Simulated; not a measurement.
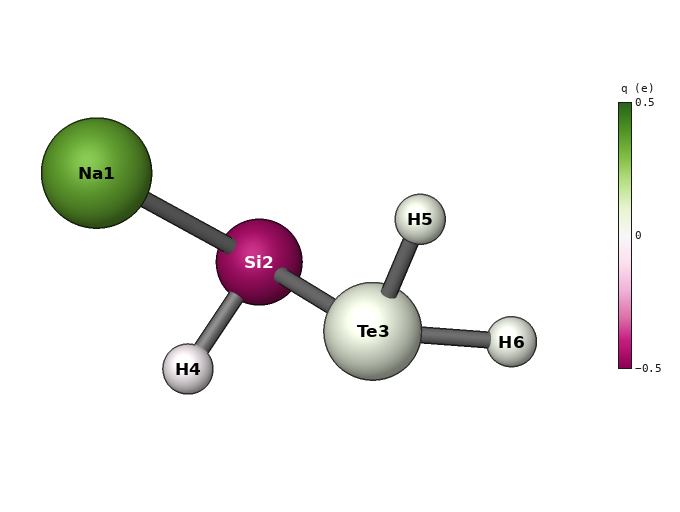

Atoms are coloured by their Mulliken charges. Computed geometry: PBE0-D4/def2-TZVP optimisation. No frequency run is at hand to confirm it as a minimum. Method: RKS PBE0-D4/def2-TZVP, core potentials on Te.

List the Mulliken charges.

```tsv
atom	value (e)
Na1	0.35
Si2	−0.46
Te3	0.05
H4	−0.03
H5	0.05
H6	0.03
```

Mulliken values depend strongly on the basis set and can even reverse the polarity of a bond.

Cost: the PBE0-D4/def2-TZVP run behind this (6 atoms in its input) took 43 s of wall time on 2 threads of Arm Neoverse V2. The host was shared, so the time is rough. The program was a development build.
